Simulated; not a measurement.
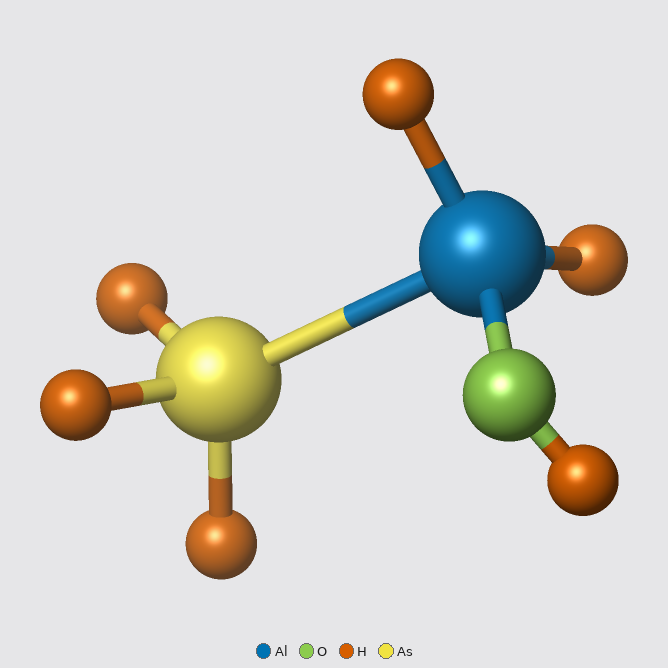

Ball-and-stick drawing of a structure. Every bond is drawn as one stick, whatever its order.

Computed geometry: PBE0-D4/def2-TZVP optimisation.

Give the formula.

AlAsH₆O, 9 atoms: 1 aluminium, 1 arsenic, 6 hydrogen and 1 oxygen.

How many sets of symmetry-equivalent atoms are there?

9: 1 Al, 1 O, 1 H, 1 H, 1 H, 1 As, 1 H, 1 H, 1 H.

What is the point group of this geometry?

C1.

How many bonds of each kind are drawn?

3 As–H, 2 Al–H, 1 Al–O, 1 Al–As, 1 O–H. Sticks follow a distance rule.

Timing: the PBE0-D4/def2-TZVP run behind this (9 atoms in its input) took 85 s (wall time) on 4 threads of Arm Neoverse V2. The host was shared with other jobs. The program was a development build.
